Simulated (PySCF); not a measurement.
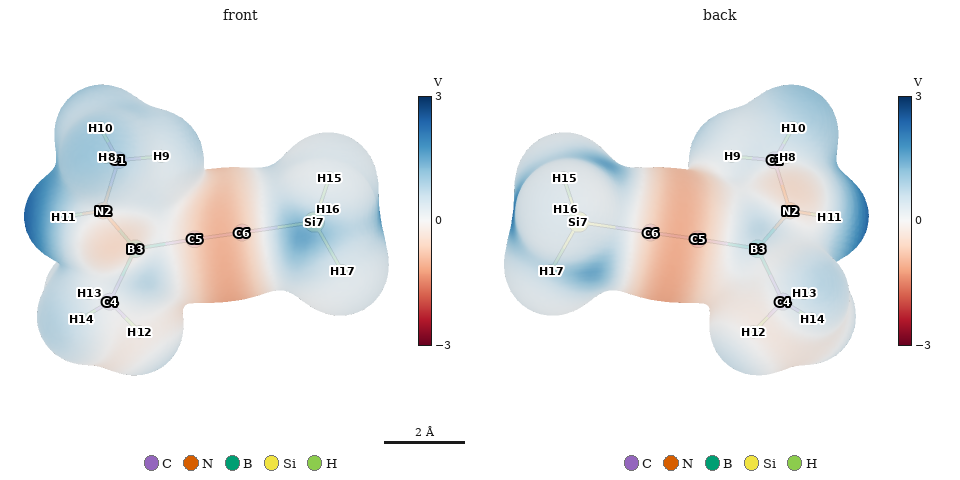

*C4H10BNSi (SMILES CNB(C)C#C[SiH3]). The molecular electrostatic potential painted on the density surface at 0.004 e/bohr³, seen from the front and from behind; red is negative and blue positive.*

Geometry: GFN2-xTB.

The calculation used PySCF 2.14.0, PBE0/pcSseg-1, SCF density, gas phase, non-relativistic.

```yaml
atoms:
  - { symbol: C, position_ang: [-1.7310, 1.7102, 0.3986] }
  - { symbol: N, position_ang: [-1.8777, 0.2899, 0.1861] }
  - { symbol: B, position_ang: [-0.8768, -0.6671, 0.1190] }
  - { symbol: C, position_ang: [-1.2575, -2.1897, -0.1507] }
  - { symbol: C, position_ang: [0.5769, -0.2518, 0.2892] }
  - { symbol: C, position_ang: [1.7419, 0.0574, 0.4240] }
  - { symbol: Si, position_ang: [3.5116, 0.5328, 0.6208] }
  - { symbol: H, position_ang: [-2.2887, 2.0322, 1.2831] }
  - { symbol: H, position_ang: [-0.6773, 1.9398, 0.5439] }
  - { symbol: H, position_ang: [-2.1001, 2.2744, -0.4634] }
  - { symbol: H, position_ang: [-2.8423, 0.0139, 0.0681] }
  - { symbol: H, position_ang: [-0.4299, -2.8684, 0.0378] }
  - { symbol: H, position_ang: [-1.5543, -2.3277, -1.1898] }
  - { symbol: H, position_ang: [-2.0971, -2.5117, 0.4630] }
  - { symbol: H, position_ang: [3.5757, 1.8918, 1.1728] }
  - { symbol: H, position_ang: [4.1568, 0.4992, -0.6961] }
  - { symbol: H, position_ang: [4.1629, -0.4129, 1.5331] }
```

### Which sites attract a positive test charge, and which a negative one?

A positive charge is drawn to the negative regions and a negative charge to the positive ones. The most negative region (about −1.1 V) lies over C5 and C6, the most positive (about +2.3 V) over H11.

### How polar is the molecule by this calculation?

Its dipole moment is 1.98 D.

The PBE0/pcSseg-1 NMR shielding run behind this (17 atoms in its input) needed 1.9 min on one thread of Intel Xeon at 2.5 GHz, with a peak memory of 0.79 GiB. The host was shared, so the time is rough.
